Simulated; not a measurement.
**ZnO: geometry relaxation (part 1 of 2)**

System: ZnO (slab, 4 atoms in the cell).
Method: DFT PBE+D3(BJ), scalar-relativistic, plane waves, PAW, PAW set soft_1, no spin polarisation.

The input holds or restrains some coordinates. Forces given for the steps count only the free coordinates. Figures and captions count atoms from 1; the log counts them from 0 in places.

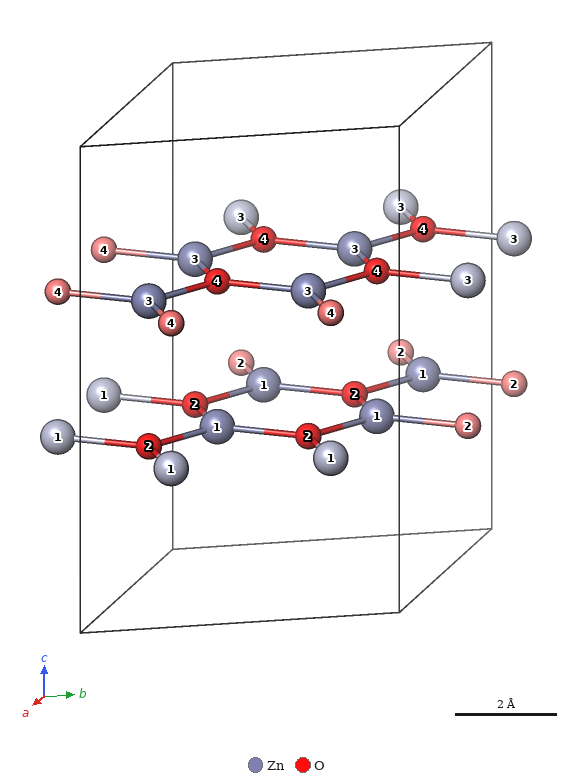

**Figure 1.** The input geometry (ball-and-stick view of the 2 × 2 repeat of the cell, with the vacuum cut short, seen slightly off an axis; neighbours outside the cell are drawn fainter; atoms are numbered from 1 in the order of the input). An atom can appear more than once, as a periodic image.

Input file
```yaml
crystal:
  lattice:
    - [3.2718507662, 0.0, 0.0]
    - [-1.6359253831, 2.8335058809, 0.0]
    - [0.0, 0.0, 17.5]
  atoms:
    - { symbol: Zn, position: [0.3333333333, 0.6666666667, 0.2571428571] }
    - { symbol: O, position: [0.6666666667, 0.3333333333, 0.2543775753] }
    - { symbol: Zn, position: [0.6666666667, 1.3333333333, 0.4260287616] }
    - { symbol: O, position: [0.3333333333, 1.6666666667, 0.428794498] }
basis:
  ecutwfc: 420
kpoints:
  mp_grid: { grid: [9, 9, 1] }
hamiltonian:
  xc: pbe
  pseudopotentials: { kind: paw, paw: { folder: soft_1 } }
  dispersion: d3bj
scf:
  occupations: { method: gaussian, width: 0.05 }
output:
  forces: true
  eigenvalues: true
  write_density: true
  write_potential: true
  elf: true
  volumetric_format: npy
relax:
  adjacent_minimum: "off"
  f_tol: 0.003
  max_steps: 20
  constraints: [{ site: 0 }, { sites: [1, 2, 3], fix: xy }]
efield:
  axis: 3
  dipole_correction: true
  ramp_width: 0.04
```

Launched with:
```bash
dft run input.yaml --threads 1 --pin off --max-ram 3072MiB --backend cpu --events-out ev --progress --plain --runs-dir out
```

Output
```
Engine: dft, aarch64-unknown-linux-gnu
Pseudopotentials: kind: paw
Pseudopotential: Zn, paw, valence charge 12, recommended cutoff 420 eV (normal), [file]
Pseudopotential: O, paw, valence charge 6, recommended cutoff 420 eV (normal), [file]
Functional definition: PBE
  parameter kappa = 0.804
  parameter beta = 0.06672455060314922
  exchange = pbe_x(kappa = kappa, mu = beta*pi^2/3)
  correlation = pbe_c(beta = beta)
Crystal: 4 atoms, lattice volume = 162.239 Å³
Basis set: ecut = 420 eV, 3227 PW (Γ), exchange–correlation on 48×48×240 points (8 copies of the dense FFT grid, shifted against one another)
Bands: 22, of which v1, the nominal top of the filled ones, is band 18 counted from 1 (17 counted from 0)
Symmetry: 6 space group operations
k-points: 12 of 81 (time reversal used)
Non-local potential: Zn, projectors of the file, l = 0: 2, l = 1: 2, l = 2: 3, l = 3: 1
Non-local potential: O, projectors of the file, l = 0: 2, l = 1: 2, l = 2: 1
PAW form: soft (Blöchl's): semilocal exchange-correlation on the pseudo side does not see the compensation charge
PAW one-centre angular grid: Zn, 590 points (default); XC on 64 Gauss nodes
PAW one-centre angular grid: O, 110 points (default); XC on 64 Gauss nodes
Initial density: superposition of atomic densities (neutral atoms: chi_scale 0, normalization atom)
Initial wavefunctions: pseudopotential atomic-orbital guess
Functional: x = pbe(κ = 0.804, μ = 0.2195149727645171), c = pbe(β = 0.06672455060314922)
SCF iter   1: F=—  HF=-7777.395777 eV  |F-HF|=—  |Δ(HF+E_count)|=         —  Δρ=8.85e-2  dr2=1.43e1  ethr=3.10e-3  p=0.000 e·Å  D=4.82e-7 V/Å  ΔV_dip=-0.00 eV  dr2_dipole=1.25e-11  V_vac-E_F(+/−)=6.90/6.90 eV  ⟨swp⟩=6.2  Hψ=1446  notcnv=0
efield: sawtooth ramp at fractional position 0.8216 (placed from the atoms, in the widest stretch of the axis that holds none; the zero of the levels goes with the place), width 0.0400; the density the first Hamiltonian is built on has a dipole p = 0.000 e·Å; the dipole correction subtracts the counter field D = 4.82e-7 V/Å, which shifts the + side's vacuum level by -0.00 eV against the − side's; the planar-averaged density in the ramp window peaks in size at 9.2e-6 e/Å³
preconditioner: auto → none  [insulator: Δε(μ)=2.216 eV  Ē_g=11.693 eV  σ=0.050 eV  W_gap=1.00  n_scr=10 (ndim 8)  ℏωp=17.5 eV  f_vac=0.620  D(μ)=0.00/eV (n_scr^D=0)  ε∞_Penn≈3.2]
SCF iter   2: F=—  HF=-7775.315799 eV  |F-HF|=—  |Δ(HF+E_count)|=    2.08e0  Δρ=8.37e-2  dr2=7.61e0  ethr=3.10e-3  p=0.000 e·Å  D=3.12e-6 V/Å  ΔV_dip=-0.00 eV  dr2_dipole=2.16e-10  V_vac-E_F(+/−)=3.89/3.89 eV  ⟨swp⟩=3.9  Hψ=817  notcnv=0
SCF iter   3: F=—  HF=-7773.519408 eV  |F-HF|=—  |Δ(HF+E_count)|=    1.80e0  Δρ=1.28e-2  dr2=1.91e-1  ethr=3.10e-3  p=-0.000 e·Å  D=-2.23e-6 V/Å  ΔV_dip=0.00 eV  dr2_dipole=2.68e-15  V_vac-E_F(+/−)=5.08/5.08 eV  ⟨swp⟩=3.2  Hψ=666  notcnv=0
SCF iter   4: F=—  HF=-7773.511317 eV  |F-HF|=—  |Δ(HF+E_count)|=   8.09e-3  Δρ=9.69e-3  dr2=9.37e-2  ethr=5.29e-4  p=0.000 e·Å  D=1.79e-7 V/Å  ΔV_dip=-0.00 eV  dr2_dipole=1.10e-12  V_vac-E_F(+/−)=4.50/4.50 eV  ⟨swp⟩=2.5  Hψ=602  notcnv=0
SCF iter   5: F=—  HF=-7773.479793 eV  |F-HF|=—  |Δ(HF+E_count)|=   3.15e-2  Δρ=2.56e-3  dr2=1.46e-2  ethr=2.60e-4  p=0.000 e·Å  D=3.29e-7 V/Å  ΔV_dip=-0.00 eV  dr2_dipole=9.26e-11  V_vac-E_F(+/−)=4.48/4.48 eV  ⟨swp⟩=2.2  Hψ=503  notcnv=0
SCF iter   6: F=—  HF=-7773.475806 eV  |F-HF|=—  |Δ(HF+E_count)|=   3.99e-3  Δρ=7.85e-4  dr2=1.12e-3  ethr=4.05e-5  p=-0.000 e·Å  D=-1.02e-5 V/Å  ΔV_dip=0.00 eV  dr2_dipole=5.06e-10  V_vac-E_F(+/−)=4.66/4.66 eV  ⟨swp⟩=2.6  Hψ=538  notcnv=0
SCF iter   7: F=—  HF=-7773.475666 eV  |F-HF|=—  |Δ(HF+E_count)|=   1.40e-4  Δρ=2.24e-4  dr2=1.73e-4  ethr=3.12e-6  p=0.000 e·Å  D=8.66e-6 V/Å  ΔV_dip=-0.00 eV  dr2_dipole=1.09e-9  V_vac-E_F(+/−)=4.61/4.61 eV  ⟨swp⟩=2.3  Hψ=430  notcnv=0
SCF iter   8: F=—  HF=-7773.475618 eV  |F-HF|=—  |Δ(HF+E_count)|=   4.71e-5  Δρ=8.60e-5  dr2=1.82e-5  ethr=4.81e-7  p=-0.000 e·Å  D=-1.02e-5 V/Å  ΔV_dip=0.00 eV  dr2_dipole=4.36e-10  V_vac-E_F(+/−)=4.62/4.62 eV  ⟨swp⟩=2.7  Hψ=437  notcnv=0
SCF iter   9: F=—  HF=-7773.475614 eV  |F-HF|=—  |Δ(HF+E_count)|=   4.42e-6  Δρ=1.17e-5  dr2=3.50e-7  ethr=5.07e-8  p=0.000 e·Å  D=1.94e-5 V/Å  ΔV_dip=-0.00 eV  dr2_dipole=4.01e-9  V_vac-E_F(+/−)=4.62/4.62 eV  ⟨swp⟩=2.5  Hψ=410  notcnv=0
SCF iter  10: F=-7773.475614 eV  HF=-7773.475614 eV  |F-HF|=1.42e-7  |Δ(HF+E_count)|=   2.24e-8  Δρ=8.65e-6  dr2=1.43e-7  ethr=6.25e-10  p=-0.000 e·Å  D=-4.47e-5 V/Å  ΔV_dip=0.00 eV  dr2_dipole=1.43e-8  V_vac-E_F(+/−)=4.62/4.62 eV  ⟨swp⟩=11.9  Hψ=2354  notcnv=0
SCF 1 converged in 10 iterations: F = -7773.475614 eV  dr2 = 1.43e-7
  greatest PAW one-centre occupation: 0.988 electrons in one spin orbital (limit 2), on the Zn atom at site 2 (counted from 0), in its partial waves of l = 2
relax step   1: F+E_penalty+E_count = -7773.47561386 eV  Δ(F+E_penalty+E_count) = +0.000e0 eV  max|allowed force component| = 1.642e-1 eV/Å  Δτ_max = 0.0000 Å  (10 SCF iters, dr2 threshold 2.25e-7 eV, accepted)
Initial density: handed on by an earlier stage of this run
Initial wavefunctions: those handed on with the density
iter 1 solved again at ethr=3.89e-4 eV; its pass at ethr=3.10e-3 eV (dr2=1.40e-1 eV) is discarded
SCF iter   1: F=—  HF=-7773.569140 eV  |F-HF|=—  |Δ(HF+E_count)|=         —  Δρ=9.26e-3  dr2=1.40e-1  ethr=3.89e-4  p=-0.000 e·Å  D=-4.50e-5 V/Å  ΔV_dip=0.00 eV  dr2_dipole=9.67e-5  V_vac-E_F(+/−)=4.63/4.63 eV  ⟨swp⟩=1.0  Hψ=1482  notcnv=0
efield: sawtooth ramp at fractional position 0.8216 (handed on by an earlier solve), width 0.0400; the density the first Hamiltonian is built on has a dipole p = -0.000 e·Å; the dipole correction subtracts the counter field D = -4.50e-5 V/Å, which shifts the + side's vacuum level by +0.00 eV against the − side's; the planar-averaged density in the ramp window peaks in size at 6.0e-6 e/Å³
preconditioner: auto → none  [insulator: Δε(μ)=1.346 eV  Ē_g=11.454 eV  σ=0.050 eV  W_gap=1.00  n_scr=10 (ndim 8)  ℏωp=17.5 eV  f_vac=0.654  D(μ)=0.00/eV (n_scr^D=0)  ε∞_Penn≈3.3]
SCF iter   2: F=—  HF=-7773.541348 eV  |F-HF|=—  |Δ(HF+E_count)|=   2.78e-2  Δρ=4.54e-3  dr2=2.88e-2  ethr=3.89e-4  p=0.007 e·Å  D=7.30e-3 V/Å  ΔV_dip=-0.13 eV  dr2_dipole=2.77e-4  V_vac-E_F(+/−)=4.19/4.31 eV  ⟨swp⟩=3.3  Hψ=619  notcnv=0
SCF iter   3: F=—  HF=-7773.537216 eV  |F-HF|=—  |Δ(HF+E_count)|=   4.13e-3  Δρ=2.56e-3  dr2=5.40e-3  ethr=8.00e-5  p=-0.002 e·Å  D=-2.74e-3 V/Å  ΔV_dip=0.05 eV  dr2_dipole=1.19e-4  V_vac-E_F(+/−)=4.51/4.46 eV  ⟨swp⟩=3.1  Hψ=584  notcnv=0
SCF iter   4: F=—  HF=-7773.538431 eV  |F-HF|=—  |Δ(HF+E_count)|=   1.21e-3  Δρ=1.71e-3  dr2=4.70e-3  ethr=1.50e-5  p=-0.014 e·Å  D=-1.53e-2 V/Å  ΔV_dip=0.27 eV  dr2_dipole=3.15e-4  V_vac-E_F(+/−)=4.62/4.35 eV  ⟨swp⟩=2.3  Hψ=544  notcnv=0
SCF iter   5: F=—  HF=-7773.537550 eV  |F-HF|=—  |Δ(HF+E_count)|=   8.81e-4  Δρ=3.55e-4  dr2=8.60e-5  ethr=1.31e-5  p=-0.009 e·Å  D=-1.04e-2 V/Å  ΔV_dip=0.18 eV  dr2_dipole=5.67e-7  V_vac-E_F(+/−)=4.60/4.42 eV  ⟨swp⟩=2.6  Hψ=493  notcnv=0
SCF iter   6: F=—  HF=-7773.537497 eV  |F-HF|=—  |Δ(HF+E_count)|=   5.27e-5  Δρ=1.12e-4  dr2=1.69e-5  ethr=2.39e-7  p=-0.010 e·Å  D=-1.16e-2 V/Å  ΔV_dip=0.20 eV  dr2_dipole=1.74e-6  V_vac-E_F(+/−)=4.61/4.41 eV  ⟨swp⟩=2.2  Hψ=477  notcnv=0
SCF iter   7: F=-7773.537496 eV  HF=-7773.537496 eV  |F-HF|=4.21e-8  |Δ(HF+E_count)|=   4.33e-7  Δρ=2.22e-5  dr2=4.27e-7  ethr=4.68e-9  p=-0.010 e·Å  D=-1.12e-2 V/Å  ΔV_dip=0.20 eV  dr2_dipole=1.10e-8  V_vac-E_F(+/−)=4.61/4.41 eV  ⟨swp⟩=11.4  Hψ=2579  notcnv=0
SCF 2 converged in 7 iterations: F = -7773.537496 eV  dr2 = 4.27e-7
relax step   2: F+E_penalty+E_count = -7773.53749646 eV  Δ(F+E_penalty+E_count) = -6.188e-2 eV  max|allowed force component| = 1.646e-1 eV/Å  Δτ_max = 0.1950 Å  (7 SCF iters, dr2 threshold 1.69e-6 eV, accepted)
iter 1 solved again at ethr=3.15e-4 eV; its pass at ethr=3.10e-3 eV (dr2=1.13e-1 eV) is discarded
SCF iter   1: F=—  HF=-7773.612519 eV  |F-HF|=—  |Δ(HF+E_count)|=         —  Δρ=8.88e-3  dr2=1.14e-1  ethr=3.15e-4  p=-0.010 e·Å  D=-1.12e-2 V/Å  ΔV_dip=0.20 eV  dr2_dipole=3.14e-4  V_vac-E_F(+/−)=4.63/4.44 eV  ⟨swp⟩=1.4  Hψ=1489  notcnv=0
efield: sawtooth ramp at fractional position 0.8216 (handed on by an earlier solve), width 0.0400; the density the first Hamiltonian is built on has a dipole p = -0.010 e·Å; the dipole correction subtracts the counter field D = -1.12e-2 V/Å, which shifts the + side's vacuum level by +0.20 eV against the − side's; the planar-averaged density in the ramp window peaks in size at 2.7e-6 e/Å³
preconditioner: auto → none  [insulator: Δε(μ)=1.410 eV  Ē_g=11.542 eV  σ=0.050 eV  W_gap=1.00  n_scr=10 (ndim 8)  ℏωp=17.5 eV  f_vac=0.665  D(μ)=0.00/eV (n_scr^D=0)  ε∞_Penn≈3.3]
SCF iter   2: F=—  HF=-7773.590506 eV  |F-HF|=—  |Δ(HF+E_count)|=   2.20e-2  Δρ=4.37e-3  dr2=2.28e-2  ethr=3.15e-4  p=0.002 e·Å  D=2.08e-3 V/Å  ΔV_dip=-0.04 eV  dr2_dipole=4.50e-4  V_vac-E_F(+/−)=4.22/4.26 eV  ⟨swp⟩=3.8  Hψ=532  notcnv=0
SCF iter   3: F=—  HF=-7773.587715 eV  |F-HF|=—  |Δ(HF+E_count)|=   2.79e-3  Δρ=2.43e-3  dr2=5.05e-3  ethr=6.34e-5  p=-0.010 e·Å  D=-1.16e-2 V/Å  ΔV_dip=0.20 eV  dr2_dipole=7.37e-5  V_vac-E_F(+/−)=4.55/4.35 eV  ⟨swp⟩=2.5  Hψ=529  notcnv=0
SCF iter   4: F=—  HF=-7773.588556 eV  |F-HF|=—  |Δ(HF+E_count)|=   8.41e-4  Δρ=1.58e-3  dr2=4.08e-3  ethr=1.40e-5  p=-0.020 e·Å  D=-2.25e-2 V/Å  ΔV_dip=0.39 eV  dr2_dipole=3.18e-4  V_vac-E_F(+/−)=4.64/4.25 eV  ⟨swp⟩=2.2  Hψ=546  notcnv=0
SCF iter   5: F=—  HF=-7773.587826 eV  |F-HF|=—  |Δ(HF+E_count)|=   7.30e-4  Δρ=3.82e-4  dr2=1.11e-4  ethr=1.13e-5  p=-0.016 e·Å  D=-1.76e-2 V/Å  ΔV_dip=0.31 eV  dr2_dipole=1.90e-7  V_vac-E_F(+/−)=4.61/4.31 eV  ⟨swp⟩=2.4  Hψ=482  notcnv=0
SCF iter   6: F=—  HF=-7773.587751 eV  |F-HF|=—  |Δ(HF+E_count)|=   7.44e-5  Δρ=1.07e-4  dr2=1.26e-5  ethr=3.08e-7  p=-0.017 e·Å  D=-1.88e-2 V/Å  ΔV_dip=0.33 eV  dr2_dipole=1.28e-6  V_vac-E_F(+/−)=4.63/4.30 eV  ⟨swp⟩=2.1  Hψ=455  notcnv=0
SCF iter   7: F=-7773.587754 eV  HF=-7773.587754 eV  |F-HF|=1.68e-7  |Δ(HF+E_count)|=   2.53e-6  Δρ=2.17e-5  dr2=3.84e-7  ethr=4.71e-9  p=-0.017 e·Å  D=-1.85e-2 V/Å  ΔV_dip=0.32 eV  dr2_dipole=2.08e-9  V_vac-E_F(+/−)=4.62/4.30 eV  ⟨swp⟩=11.3  Hψ=2620  notcnv=0
SCF 3 converged in 7 iterations: F = -7773.587754 eV  dr2 = 3.84e-7
relax step   3: F+E_penalty+E_count = -7773.58775388 eV  Δ(F+E_penalty+E_count) = -5.026e-2 eV  max|allowed force component| = 1.108e-1 eV/Å  Δτ_max = 0.1930 Å  (7 SCF iters, dr2 threshold 1.69e-6 eV, accepted)
iter 1 solved again at ethr=3.56e-4 eV; its pass at ethr=3.10e-3 eV (dr2=1.28e-1 eV) is discarded
SCF iter   1: F=—  HF=-7773.642988 eV  |F-HF|=—  |Δ(HF+E_count)|=         —  Δρ=9.32e-3  dr2=1.28e-1  ethr=3.56e-4  p=-0.017 e·Å  D=-1.85e-2 V/Å  ΔV_dip=0.32 eV  dr2_dipole=4.07e-3  V_vac-E_F(+/−)=4.66/4.33 eV  ⟨swp⟩=1.3  Hψ=1510  notcnv=0
efield: sawtooth ramp at fractional position 0.8216 (handed on by an earlier solve), width 0.0400; the density the first Hamiltonian is built on has a dipole p = -0.017 e·Å; the dipole correction subtracts the counter field D = -1.85e-2 V/Å, which shifts the + side's vacuum level by +0.32 eV against the − side's; the planar-averaged density in the ramp window peaks in size at 9.3e-6 e/Å³
preconditioner: auto → none  [insulator: Δε(μ)=1.470 eV  Ē_g=11.664 eV  σ=0.050 eV  W_gap=1.00  n_scr=10 (ndim 8)  ℏωp=17.5 eV  f_vac=0.675  D(μ)=0.00/eV (n_scr^D=0)  ε∞_Penn≈3.2]
SCF iter   2: F=—  HF=-7773.616379 eV  |F-HF|=—  |Δ(HF+E_count)|=   2.66e-2  Δρ=4.00e-3  dr2=2.34e-2  ethr=3.56e-4  p=0.026 e·Å  D=2.92e-2 V/Å  ΔV_dip=-0.51 eV  dr2_dipole=3.87e-3  V_vac-E_F(+/−)=4.02/4.53 eV  ⟨swp⟩=3.2  Hψ=698  notcnv=0
SCF iter   3: F=—  HF=-7773.612338 eV  |F-HF|=—  |Δ(HF+E_count)|=   4.04e-3  Δρ=2.46e-3  dr2=5.69e-3  ethr=6.51e-5  p=-0.010 e·Å  D=-1.07e-2 V/Å  ΔV_dip=0.19 eV  dr2_dipole=3.79e-4  V_vac-E_F(+/−)=4.53/4.34 eV  ⟨swp⟩=3.4  Hψ=633  notcnv=0
SCF iter   4: F=—  HF=-7773.613024 eV  |F-HF|=—  |Δ(HF+E_count)|=   6.86e-4  Δρ=1.57e-3  dr2=4.03e-3  ethr=1.58e-5  p=-0.000 e·Å  D=-3.29e-4 V/Å  ΔV_dip=0.01 eV  dr2_dipole=2.89e-4  V_vac-E_F(+/−)=4.48/4.47 eV  ⟨swp⟩=2.8  Hψ=539  notcnv=0
SCF iter   5: F=—  HF=-7773.612195 eV  |F-HF|=—  |Δ(HF+E_count)|=   8.29e-4  Δρ=4.19e-4  dr2=1.23e-4  ethr=1.12e-5  p=-0.006 e·Å  D=-6.62e-3 V/Å  ΔV_dip=0.12 eV  dr2_dipole=6.99e-7  V_vac-E_F(+/−)=4.53/4.41 eV  ⟨swp⟩=2.6  Hψ=462  notcnv=0
SCF iter   6: F=—  HF=-7773.612225 eV  |F-HF|=—  |Δ(HF+E_count)|=   3.06e-5  Δρ=1.48e-4  dr2=1.84e-5  ethr=3.43e-7  p=-0.007 e·Å  D=-7.56e-3 V/Å  ΔV_dip=0.13 eV  dr2_dipole=9.77e-9  V_vac-E_F(+/−)=4.54/4.40 eV  ⟨swp⟩=2.2  Hψ=469  notcnv=0
SCF iter   7: F=-7773.612229 eV  HF=-7773.612229 eV  |F-HF|=1.44e-7  |Δ(HF+E_count)|=   3.86e-6  Δρ=2.67e-5  dr2=5.73e-7  ethr=1.54e-8  p=-0.007 e·Å  D=-7.67e-3 V/Å  ΔV_dip=0.13 eV  dr2_dipole=3.89e-9  V_vac-E_F(+/−)=4.54/4.41 eV  ⟨swp⟩=14.8  Hψ=2978  notcnv=0
SCF 4 converged in 7 iterations: F = -7773.612229 eV  dr2 = 5.73e-7
relax step   4: F+E_penalty+E_count = -7773.61222944 eV  Δ(F+E_penalty+E_count) = -2.448e-2 eV  max|allowed force component| = 9.787e-2 eV/Å  Δτ_max = 0.1954 Å  (7 SCF iters, dr2 threshold 5.55e-6 eV, accepted)
SCF iter   1: F=—  HF=-7773.615419 eV  |F-HF|=—  |Δ(HF+E_count)|=         —  Δρ=1.23e-3  dr2=5.28e-3  ethr=3.93e-5  p=-0.007 e·Å  D=-7.67e-3 V/Å  ΔV_dip=0.13 eV  dr2_dipole=4.63e-4  V_vac-E_F(+/−)=4.54/4.41 eV  ⟨swp⟩=3.0  Hψ=789  notcnv=0
efield: sawtooth ramp at fractional position 0.8216 (handed on by an earlier solve), width 0.0400; the density the first Hamiltonian is built on has a dipole p = -0.007 e·Å; the dipole correction subtracts the counter field D = -7.67e-3 V/Å, which shifts the + side's vacuum level by +0.13 eV against the − side's; the planar-averaged density in the ramp window peaks in size at 9.5e-6 e/Å³
preconditioner: auto → none  [insulator: Δε(μ)=1.433 eV  Ē_g=11.571 eV  σ=0.050 eV  W_gap=1.00  n_scr=10 (ndim 8)  ℏωp=17.5 eV  f_vac=0.672  D(μ)=0.00/eV (n_scr^D=0)  ε∞_Penn≈3.3]
SCF iter   2: F=—  HF=-7773.614186 eV  |F-HF|=—  |Δ(HF+E_count)|=   1.23e-3  Δρ=7.14e-4  dr2=2.12e-3  ethr=1.47e-5  p=0.008 e·Å  D=8.40e-3 V/Å  ΔV_dip=-0.15 eV  dr2_dipole=4.77e-4  V_vac-E_F(+/−)=4.49/4.63 eV  ⟨swp⟩=2.0  Hψ=587  notcnv=0
SCF iter   3: F=—  HF=-7773.613585 eV  |F-HF|=—  |Δ(HF+E_count)|=   6.02e-4  Δρ=4.62e-4  dr2=3.45e-4  ethr=5.89e-6  p=-0.001 e·Å  D=-1.56e-3 V/Å  ΔV_dip=0.03 eV  dr2_dipole=2.96e-5  V_vac-E_F(+/−)=4.55/4.53 eV  ⟨swp⟩=2.8  Hψ=500  notcnv=0
SCF iter   4: F=—  HF=-7773.613513 eV  |F-HF|=—  |Δ(HF+E_count)|=   7.20e-5  Δρ=1.87e-4  dr2=2.74e-5  ethr=9.58e-7  p=-0.000 e·Å  D=-5.31e-5 V/Å  ΔV_dip=0.00 eV  dr2_dipole=2.49e-9  V_vac-E_F(+/−)=4.54/4.54 eV  ⟨swp⟩=2.2  Hψ=415  notcnv=0
SCF iter   5: F=-7773.613509 eV  HF=-7773.613509 eV  |F-HF|=3.81e-7  |Δ(HF+E_count)|=   3.40e-6  Δρ=6.60e-5  dr2=2.65e-6  ethr=1.20e-8  p=-0.000 e·Å  D=-2.56e-5 V/Å  ΔV_dip=0.00 eV  dr2_dipole=7.22e-8  V_vac-E_F(+/−)=4.54/4.54 eV  ⟨swp⟩=13.0  Hψ=2724  notcnv=0
SCF 5 converged in 5 iterations: F = -7773.613509 eV  dr2 = 2.65e-6
relax step   5: F+E_penalty+E_count = -7773.61350872 eV  Δ(F+E_penalty+E_count) = -1.279e-3 eV  max|allowed force component| = 6.897e-3 eV/Å  Δτ_max = 0.0276 Å  (5 SCF iters, dr2 threshold 4.34e-6 eV, accepted)
iter 1 solved again at ethr=7.64e-9 eV; its pass at ethr=3.10e-3 eV (dr2=2.75e-6 eV) is discarded
```

Run time: the PBE+D3(BJ) relaxation behind this (4 atoms in its input) took 28 s (wall time) on one thread of Arm Neoverse V2, with a peak memory of 0.35 GiB. The host was shared, so the time is rough. The program was a development build.
